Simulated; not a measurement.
# AlN/LiF: band offsets and transmission through a thin layer, part 5 of 5

Is the second crystal in AlN/LiF a barrier for electrons, for holes, or both? The lead is AlN rock salt(001) and the layer set into it LiF rock salt(001), on a common net of side 2.878 Å (+0.0 % and +0.0 % against typed lattice constants near PBE's). Layer spacings come from each crystal relaxed along the normal on that net, and the joins take the mean spacing. The first steps treat the bulk crystals alone. r2SCAN has lattice constants of its own, so the true strain differs.

r2SCAN DFT, plane waves, PAW files (the session's first sound run).

So far. Step 11 (Band offsets): The valence offset is -6.37 eV. Inside the windows the averaged potential varies by 4.0e-4 eV at most, within the program's limit of 0.03 eV. By hand: the valence edge lies +6.769 eV from the mean potential in the first crystal and -1.335 eV in the second, and the means differ by +1.732 eV across the join, so the offset is (-1.335) − (+6.769) + (+1.732) = -6.372 eV. Step 13 (Relaxing the interfaces): The largest force component on a free atom ends at 9.9e-4 eV/Å.

The structure was built from a prototype and need not be the compound's stable phase.

### Step 14. T(E) with relaxed joins, stack AlN 9 / LiF 8, barrier thickness 15.77 Å

This step: r2SCAN DFT, plane waves, PAW files; ballistic transmission by layer matching, the first crystal as both leads.

T(E) again on the relaxed positions.

The input, input.yaml:

```yaml
crystal:
  lattice:
    - [2.878, 0.0, 0.0]
    - [0.0, 2.878, 0.0]
    - [1.439, 1.439, 33.8155139917]
  atoms:
    - { symbol: "N", position: [0.0001678477, 0.0001678477, -0.0003346141] }
    - { symbol: Al, position: [0.4995501897, 0.4995501897, 0.0009008193] }
    - { symbol: "N", position: [0.4703303006, 0.4703303006, 0.0593393987] }
    - { symbol: Al, position: [-0.0296696994, -0.0296696994, 0.0593393987] }
    - { symbol: "N", position: [-0.0593393987, -0.0593393987, 0.1186787975] }
    - { symbol: Al, position: [0.4406606013, 0.4406606013, 0.1186787975] }
    - { symbol: "N", position: [0.4109909019, 0.4109909019, 0.1780181962] }
    - { symbol: Al, position: [-0.0890090981, -0.0890090981, 0.1780181962] }
    - { symbol: "N", position: [-0.1186787975, -0.1186787975, 0.2373575949] }
    - { symbol: Al, position: [0.3813212025, 0.3813212025, 0.2373575949] }
    - { symbol: "N", position: [0.3516515032, 0.3516515032, 0.2966969937] }
    - { symbol: Al, position: [-0.1483484968, -0.1483484968, 0.2966969937] }
    - { symbol: "N", position: [-0.1780181962, -0.1780181962, 0.3560363924] }
    - { symbol: Al, position: [0.3219818038, 0.3219818038, 0.3560363924] }
    - { symbol: "N", position: [0.2923121044, 0.2923121044, 0.4153757911] }
    - { symbol: Al, position: [-0.2076878956, -0.2076878956, 0.4153757911] }
    - { symbol: "N", position: [-0.2375254426, -0.2375254426, 0.4750498039] }
    - { symbol: Al, position: [0.2630922154, 0.2630922154, 0.4738143706] }
    - { symbol: F, position: [0.2321628823, 0.2321628823, 0.5356691879] }
    - { symbol: Li, position: [-0.2673642934, -0.2673642934, 0.5347257225] }
    - { symbol: F, position: [-0.296624777, -0.296624777, 0.5932455358] }
    - { symbol: Li, position: [0.2032663386, 0.2032663386, 0.5934653901] }
    - { symbol: F, position: [0.1745284283, 0.1745284283, 0.6509458636] }
    - { symbol: Li, position: [-0.3254501619, -0.3254501619, 0.650900822] }
    - { symbol: F, position: [-0.3542708266, -0.3542708266, 0.7085441716] }
    - { symbol: Li, position: [0.1457236002, 0.1457236002, 0.7085537116] }
    - { symbol: F, position: [0.1169132317, 0.1169132317, 0.7661710183] }
    - { symbol: Li, position: [-0.3830811951, -0.3830811951, 0.7661614783] }
    - { symbol: F, position: [-0.4118860232, -0.4118860232, 0.8237693263] }
    - { symbol: Li, position: [0.088092567, 0.088092567, 0.8238143679] }
    - { symbol: F, position: [0.0592671821, 0.0592671821, 0.881469654] }
    - { symbol: Li, position: [-0.4406239335, -0.4406239335, 0.8812497997] }
    - { symbol: F, position: [-0.4695204772, -0.4695204772, 0.9390460019] }
    - { symbol: Li, position: [0.0300066984, 0.0300066984, 0.9399894673] }
kpoints:
  mp_grid: { grid: [8, 8, 1] }
scf:
  occupations: { method: fixed }
  max_iter: 120
hamiltonian:
  xc: r2scan
output:
  eigenvalues: true
  dos: null
  transmission:
    leads: [[8, 10]]
    kpoints: [[0.0, 0.0]]
    e_range: [-1.5, 7.3]
    de: 0.11
  write_potential: true
  write_density: true
  volumetric_format: npy
checkpoint:
  write: relaxed.run
  compress: false
  write_wavefunctions: false
```

Launch:

```console
$ dft run input.yaml --threads 4 --pin off --max-ram 10240MiB --backend cpu --events-out ev --progress --plain --runs-dir out
```

Numbers of over 12 decimals in the logs are rounded to 6 here.

Output:

```text
Warning: the atoms were moved onto the symmetric positions of the space group found under crystal.symmetry.tolerance 1.0e-5 (fractional; no operation is sought that the atoms, as they stand in a round, miss by more than twice it, and no atom is moved by as much as it), and the run uses the moved positions. Before a round's move an operation carried an atom to 2.05e-5 Å from where it should land, the largest such dist [...]
[...]
Crystal: 34 atoms, lattice volume = 280.090 Å³
Basis set: ecut = 500 eV, 7191 PW (Γ), exchange–correlation on 96×96×1000 points (64 copies of the dense FFT grid, shifted against one another)
Bands: 110, of which v1, the nominal top of the filled ones, is band 76 counted from 1 (75 counted from 0)
Symmetry: 4 space group operations
k-points: 21 of 64
[...]
SCF iter   1: F=—  HF=-16497.669035 eV  |F-HF|=—  |Δ(HF+E_count)|=         —  Δρ=7.55e-3  dr2=2.56e-1  dr2_τ=1.71e0  ethr=1.77e-3  ⟨swp⟩=4.9  Hψ=8544  notcnv=0  defer=650
[...]
SCF iter   9: F=-16499.115030 eV  HF=-16499.115030 eV  |F-HF|=1.20e-10  |Δ(HF+E_count)|=   3.66e-8  Δρ=2.03e-6  dr2=8.94e-9  dr2_τ=7.92e-10  ethr=6.58e-11  ⟨swp⟩=22.5  Hψ=17239  notcnv=0
SCF 1 converged in 9 iterations: F = -16499.115030 eV  dr2 = 8.94e-9
[...]
transmission: 11 of 46 steps passed
transmission: 19 of 46 steps passed
[...]
transmission: 46 of 46 steps passed
SCF converged after 9 iterations
Free energy (F): -16499.115030 eV
[...]
Internal energy: -16499.115030 eV  (E = F + TS)
E sigma→0 (E₀):  -16499.115030 eV
Fermi energy:    8.407733 eV
[...]
--- Band table (eV; the first three rows and the last of 21) ---
  k-point 0: bands = [... 72 lower, 8.1899, 8.1899, 8.4077, 8.4077, 13.4544, 13.7333, 13.9534, 14.1402, ... 30 higher]
  k-point 1: bands = [... 72 lower, 8.0924, 8.1457, 8.1649, 8.3571, 13.7554, 14.0153, 14.3544, 14.4559, ... 30 higher]
  k-point 2: bands = [... 72 lower, 7.7298, 7.8370, 8.0589, 8.1773, 14.4461, 14.5297, 14.7454, 15.1034, ... 30 higher]
  k-point 20: bands = [... 72 lower, 5.5275, 5.5275, 6.3900, 6.3990, 13.7798, 13.9433, 14.2222, 14.7095, ... 30 higher]
--- Transmission ---
  basis      : 89 plane waves across, 46 finite elements along
  points     : 1, as listed
[...]
channels       : 0.000000e0 a spin
[...]
slowest decay  : 0.3687 /Å at (0.0000, 0.0000)
  junction   : crystal 0 to crystal 0, 8.33 to 40.14 Å
    transmission   : 0.000000e0 a spin
[...]
```

It took 31 s on 4 threads of Arm Neoverse V2, shared host; peak memory 2 GiB.

Numbers from this step:

```yaml
gap_on_the_k_mesh: 5.047 eV
```

One spin. Transmission, mean over the listed wavevectors against energy, zero at the highest filled level on the SCF mesh:

```csv
energy (eV),"transmission, mean over the listed wavevectors"
-1.500,1.4e-15
-0.950,1.2e-14
-0.510,2.6e-14
0.040,1.6e-22
0.480,0
1.030,0
1.470,0
2.020,0
2.460,0
3.010,0
3.450,0
4.000,0
4.550,0
4.990,0
5.540,0.00894
5.760,0.190
5.980,0.0489
6.200,0.768
6.530,0.336
6.750,0.998
6.970,0.536
```

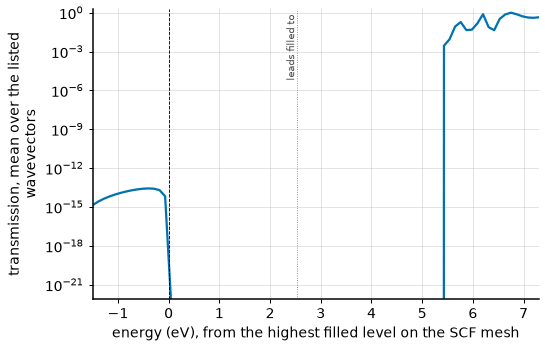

Transmission, mean over the listed wavevectors, plotted against energy.

At the listed wavevectors the lead's channels close after +0.04 eV and open again at +5.43 eV (grid energies). At +5.63 eV, 0.2 eV over the upper of these grid energies, the mean transmission is 0.072, and at -0.16 eV it is 1.8e-14. In the worse lead the potential repeats within 0.1 meV, which the program lets pass.

### Step 15. Band offsets on the relaxed joins

This step: Band offsets by the line-up of averaged potentials, r2SCAN DFT, plane waves, PAW files.

The spacings at the joins set the interface dipole, so the alignment is repeated on the relaxed stack.

The input, align.yaml:

```yaml
offset:
  left: { bulk: { run: AlN.run }, window: [6.512, 10.525], period: 2.0066 }
  right: { bulk: { run: LiF.run }, window: [23.466, 27.405], period: 1.9695 }
  interface: { run: relaxed.run, axis: 3 }
```

Launch:

```console
$ dft align-bands align.yaml -- --threads 4 --pin off
```

Output:

```text
valence offset -5.330 eV, conduction offset -0.591 eV (right less left)
[...]
line-up +2.7743 eV
  of the cell's run: the potential's macroscopic average varies by 0.1242 eV from 23.466 to 27.405 Å, more than 0.03 eV: the crystal is too thin there to have an interior, or the window reaches out of it, or the period is not the layers'
```

Run time: 0.07 s. Hardware: 4 threads.

Numbers from this step:

```
valence-band offset                            : -5.330 eV
conduction-band offset                         : -0.5910 eV
line-up of the mean potentials                 : 2.774 eV
climb of the potential across the left window  : 3.88e-5 eV
climb of the potential across the right window : 0.006817 eV
```

The valence offset is -5.33 eV. The program warns that the averaged potential varies by up to 0.12 eV inside a window, over its limit of 0.03 eV, so these middles are not quite bulk-like. By hand: the valence edge lies +6.769 eV from the mean potential in the first crystal and -1.335 eV in the second, and the means differ by +2.774 eV across the join, so the offset is (-1.335) − (+6.769) + (+2.774) = -5.330 eV.

### Step 16. The same cell, other settings

This step: r2SCAN DFT, plane waves, PAW files; ballistic transmission by layer matching, the first crystal as both leads; changed: scf.n_extra_bands = 16, scf.convergence.dr2_threshold = 1e-05, scf.initial_density.chi_scale = 0.0.

System of this step: AlN (9) / LiF (2). The cell holds 22 atoms: 9 N, 9 Al, 2 F and 2 Li. Its edges and angles: a = 2.878 Å, b = 2.878 Å, c = 22.092 Å, α = 86.3°, β = 86.3°, γ = 90.0°. Regions: 0: AlN, 18 atoms (9 N and 9 Al); 1: LiF, 4 atoms (2 F and 2 Li). The structure's axis is c.

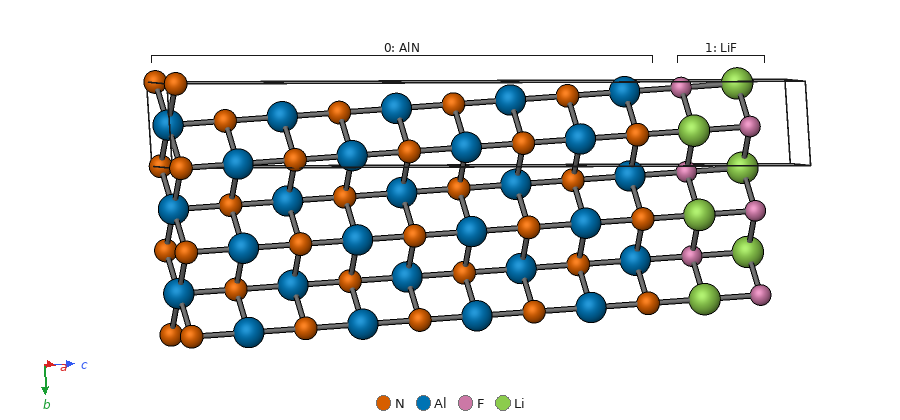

The cell of this step (nitrogen orange, aluminium blue, fluorine pink, lithium green). 1×3×1 cells are drawn. Some periodic images of atoms are drawn too.

This run repeats an earlier one, its twin (the barrier run, AlN 9 / LiF 2), with three settings changed (scf.n_extra_bands, scf.convergence.dr2_threshold, scf.initial_density.chi_scale; files written aside). It is meant to test whether the numerical route changes the result or only the time. Where the input is shown as a difference, that is against the step before, not the twin.

The input, input.yaml:

```yaml
crystal:
  lattice:
    - [2.878, 0.0, 0.0]
    - [0.0, 2.878, 0.0]
    - [1.439, 1.439, 21.9983763076]
  atoms:
    - { symbol: "N", position: [0.0, 0.0, 0.0] }
    - { symbol: Al, position: [0.5, 0.5, 0.0] }
    - { symbol: "N", position: [0.4543922642, 0.4543922642, 0.0912154715] }
    - { symbol: Al, position: [-0.0456077358, -0.0456077358, 0.0912154715] }
    - { symbol: "N", position: [-0.0912154715, -0.0912154715, 0.1824309431] }
    - { symbol: Al, position: [0.4087845285, 0.4087845285, 0.1824309431] }
    - { symbol: "N", position: [0.3631767927, 0.3631767927, 0.2736464146] }
    - { symbol: Al, position: [-0.1368232073, -0.1368232073, 0.2736464146] }
    - { symbol: "N", position: [-0.1824309431, -0.1824309431, 0.3648618862] }
    - { symbol: Al, position: [0.3175690569, 0.3175690569, 0.3648618862] }
    - { symbol: "N", position: [0.2719613211, 0.2719613211, 0.4560773577] }
    - { symbol: Al, position: [-0.2280386789, -0.2280386789, 0.4560773577] }
    - { symbol: "N", position: [-0.2736464146, -0.2736464146, 0.5472928293] }
    - { symbol: Al, position: [0.2263535854, 0.2263535854, 0.5472928293] }
    - { symbol: "N", position: [0.1807458496, 0.1807458496, 0.6385083008] }
    - { symbol: Al, position: [-0.3192541504, -0.3192541504, 0.6385083008] }
    - { symbol: "N", position: [-0.3648618862, -0.3648618862, 0.7297237724] }
    - { symbol: Al, position: [0.1351381138, 0.1351381138, 0.7297237724] }
    - { symbol: F, position: [0.0899516514, 0.0899516514, 0.8200966971] }
    - { symbol: Li, position: [-0.4100483486, -0.4100483486, 0.8200966971] }
    - { symbol: F, position: [-0.4548135376, -0.4548135376, 0.9096270752] }
    - { symbol: Li, position: [0.0451864624, 0.0451864624, 0.9096270752] }
kpoints:
  mp_grid: { grid: [8, 8, 1] }
scf:
  occupations: { method: fixed }
  max_iter: 120
  n_extra_bands: 16
  convergence: { dr2_threshold: 1.0e-05 }
  initial_density: { chi_scale: 0.0 }
hamiltonian:
  xc: r2scan
output:
  eigenvalues: true
  transmission:
    leads: [[8, 10]]
    kpoints: [[0.0, 0.0]]
    e_range: [-1.5, 7.3]
    de: 0.11
  write_potential: true
  write_density: true
  volumetric_format: npy
```

Launch:

```console
$ dft run input.yaml --threads 4 --pin off --max-ram 10240MiB --backend cpu --events-out ev --progress --plain --runs-dir out
```

Output:

```text
[...]
Crystal: 22 atoms, lattice volume = 182.210 Å³
Basis set: ecut = 500 eV, 4653 PW (Γ), exchange–correlation on 96×96×648 points (64 copies of the dense FFT grid, shifted against one another)
Bands: 62, of which v1, the nominal top of the filled ones, is band 46 counted from 1 (45 counted from 0)
Symmetry: 4 space group operations
k-points: 21 of 64
[...]
SCF iter   1: F=—  HF=-10401.152976 eV  |F-HF|=—  |Δ(HF+E_count)|=         —  Δρ=1.56e-1  dr2=5.02e1  dr2_τ=5.73e0  ethr=3.10e-3  ⟨swp⟩=5.8  Hψ=5056  notcnv=0  defer=258
[...]
SCF iter   7: F=-10389.081773 eV  HF=-10389.081774 eV  |F-HF|=3.52e-7  |Δ(HF+E_count)|=   1.65e-5  Δρ=5.66e-5  dr2=4.18e-6  dr2_τ=5.37e-7  ethr=1.09e-8  ⟨swp⟩=23.2  Hψ=10487  notcnv=0
SCF 1 converged in 7 iterations: F = -10389.081773 eV  dr2 = 4.18e-6
[...]
transmission: 3 of 30 steps passed
transmission: 11 of 30 steps passed
[...]
transmission: 30 of 30 steps passed
SCF converged after 7 iterations
Free energy (F): -10389.081773 eV
[...]
Internal energy: -10389.081773 eV  (E = F + TS)
E sigma→0 (E₀):  -10389.081773 eV
Fermi energy:    10.132554 eV
[...]
--- Band table (eV; the first three rows and the last of 21) ---
  k-point 0: bands = [... 42 lower, 9.8719, 9.8736, 10.1326, 10.1326, 14.9801, 15.7097, 16.0754, 16.2101, ... 12 higher]
  k-point 1: bands = [... 42 lower, 9.8066, 9.8453, 9.8767, 10.0810, 15.2666, 16.1188, 16.4564, 16.8992, ... 12 higher]
  k-point 2: bands = [... 42 lower, 9.4317, 9.4709, 9.7313, 9.8971, 15.6030, 16.8856, 17.0050, 17.3509, ... 12 higher]
  k-point 20: bands = [... 42 lower, 7.2479, 7.2526, 7.8130, 7.8286, 15.4638, 15.6161, 15.9617, 16.4505, ... 12 higher]
--- Transmission ---
  basis      : 89 plane waves across, 30 finite elements along
  points     : 1, as listed
[...]
channels       : 0.000000e0 a spin
[...]
slowest decay  : 0.3655 /Å at (0.0000, 0.0000)
  junction   : crystal 0 to crystal 0, 8.33 to 28.32 Å
    transmission   : 0.000000e0 a spin
[...]
```

Wall time 13 s (4 threads); peak memory 1.1 GiB.

This number moved little. The mean transmission between -1.50 and +7.30 eV is 0.113 against 0.113 in the twin: no change within 1 %.

The two runs compared:

```
              quantity   this run  sound run  difference
      free energy (eV)  -10389.08  -10389.08      1.4e-6
     Fermi energy (eV)     10.133     10.133     -3.6e-4
gap on the k-mesh (eV)     4.8475     4.8470      5.6e-4
```

### Step 17. The same cell, other settings

This step: r2SCAN DFT, plane waves, PAW files; ballistic transmission by layer matching, the first crystal as both leads; changed: scf.occupations.method = "fermi_dirac", scf.occupations.width = 0.001, basis.ecutwfc = "22.0 Ry".

This run repeats an earlier one, its twin (the barrier run, AlN 9 / LiF 2), with three settings changed (scf.occupations.method, scf.occupations.width, basis.ecutwfc; files written aside). It is meant to test how much rests on the smearing and whether the cutoff is converged. Where the input is shown as a difference, that is against the step before, not the twin.

Edit input.yaml of step 16 so:

```diff
@@ -31,7 +31,4 @@
 scf:
-  occupations: { method: fixed }
+  occupations: { method: fermi_dirac, width: 0.001 }
   max_iter: 120
-  n_extra_bands: 16
-  convergence: { dr2_threshold: 1.0e-05 }
-  initial_density: { chi_scale: 0.0 }
 hamiltonian:
@@ -48 +45,3 @@
   volumetric_format: npy
+basis:
+  ecutwfc: "22.0 Ry"
```

Output:

```text
Warning: basis.ecutwfc = 299.325248705868 eV is below the records' recommended 500 eV, and the density's cutoff is lower with it unless basis.ecutrho_ratio is high enough to keep the records' density cutoff: compare with a run at a higher cutoff
[...]
Crystal: 22 atoms, lattice volume = 182.210 Å³
Basis set: ecut = 299.325248705868 eV, 2103 PW (Γ), exchange–correlation on 72×72×500 points (64 copies of the dense FFT grid, shifted against one another)
Bands: 68, of which v1, the nominal top of the filled ones, is band 46 counted from 1 (45 counted from 0)
Symmetry: 4 space group operations
k-points: 21 of 64
[...]
SCF iter   1: F=—  HF=-10383.873766 eV  |F-HF|=—  |Δ(HF+E_count)|=         —  Δρ=1.80e-2  dr2=1.75e-1  dr2_τ=1.41e0  ethr=1.77e-3  ⟨swp⟩=9.2  Hψ=8359  notcnv=0  defer=147
[...]
SCF iter   8: F=-10385.268181 eV  HF=-10385.268181 eV  |F-HF|=7.29e-9  |Δ(HF+E_count)|=   1.36e-8  Δρ=3.36e-6  dr2=1.70e-8  dr2_τ=2.36e-9  ethr=1.09e-10  ⟨swp⟩=18.6  Hψ=8043  notcnv=0
SCF 1 converged in 8 iterations: F = -10385.268181 eV  dr2 = 1.70e-8
[...]
transmission: 11 of 37 steps passed
transmission: 19 of 37 steps passed
[...]
transmission: 37 of 37 steps passed
SCF converged after 8 iterations
Free energy (F): -10385.268181 eV
[...]
Internal energy: -10385.268181 eV  (E = F + TS)
E sigma→0 (E₀):  -10385.268181 eV
Fermi energy:    12.550950 eV
[...]
--- Band table (eV; the first three rows and the last of 21) ---
  k-point 0: bands = [... 42 lower, 9.9039, 9.9039, 10.1588, 10.1588, 14.9424, 15.7029, 16.0607, 16.2254, ... 18 higher]
  k-point 1: bands = [... 42 lower, 9.8411, 9.8772, 9.9118, 10.1144, 15.2340, 16.1196, 16.4531, 16.8855, ... 18 higher]
  k-point 2: bands = [... 42 lower, 9.4581, 9.4971, 9.7591, 9.9287, 15.5725, 16.8934, 17.0015, 17.3571, ... 18 higher]
  k-point 20: bands = [... 42 lower, 7.2532, 7.2757, 7.8173, 7.8370, 15.4575, 15.6098, 15.9550, 16.4487, ... 18 higher]
--- Transmission ---
  basis      : 49 plane waves across, 37 finite elements along
  points     : 1, as listed
[...]
channels       : 0.000000e0 a spin
[...]
slowest decay  : 0.3675 /Å at (0.0000, 0.0000)
  junction   : crystal 0 to crystal 0, 8.33 to 28.32 Å
    transmission   : 0.000000e0 a spin
[...]
```

It took 7.2 s on 4 threads; peak memory 0.68 GiB; 27 s of CPU time.

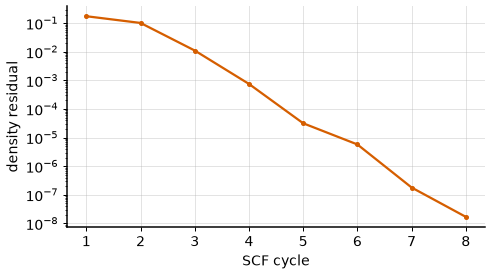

Residual by cycle in this run.

The run finished with changed settings (scf.occupations.method = "fermi_dirac", scf.occupations.width = 0.001 and basis.ecutwfc = "22.0 Ry"); it serves as a test.

Side by side:

| quantity | this run | sound run | difference |
| --- | --- | --- | --- |
| free energy (eV) | -10385.27 | -10389.08 | 3.81 |
| Fermi energy (eV) | 12.551 | 10.133 | 2.42 |
| potential step in the lower lead (meV) | 0.2 | 0.1 | 0.1 |

The two runs differ clearly in the potential step in the lower lead: 0.2 meV against 0.1 meV.

### Step 18. Summary of results

- valence-band offset (barrier less lead): -6.37 eV
- conduction-band offset (barrier less lead): -1.63 eV
- valence-band offset, relaxed joins: -5.33 eV
- conduction-band offset, relaxed joins: -0.591 eV

On joins as laid the valence offset is -6.37 eV and the conduction offset -1.63 eV. The gaps are staggered (type II): the layer blocks holes and collects electrons. Relaxing the joins moves the cell's gap from 3.90 to 5.05 eV. The offsets join the lowest edges, whatever their valley, so carriers of one wavevector can meet a higher barrier. On relaxed joins the offsets are -5.33 and -0.59 eV, of the same type. r2SCAN still narrows gaps, if less than LDA and GGA do, and that error enters the offsets. The transmission is the mean over the listed wavevectors alone, without spin-orbit coupling.

[Logs are printed without paths, hosts, clocks, repeated set-up lines and the standing remarks that a program may print on its own settings, such as how far it seeks lower states.]

[Hosts, paths, dates, database ids (printed as entryN), source tags and the programs' standing remarks are cut or masked in the printed files.]
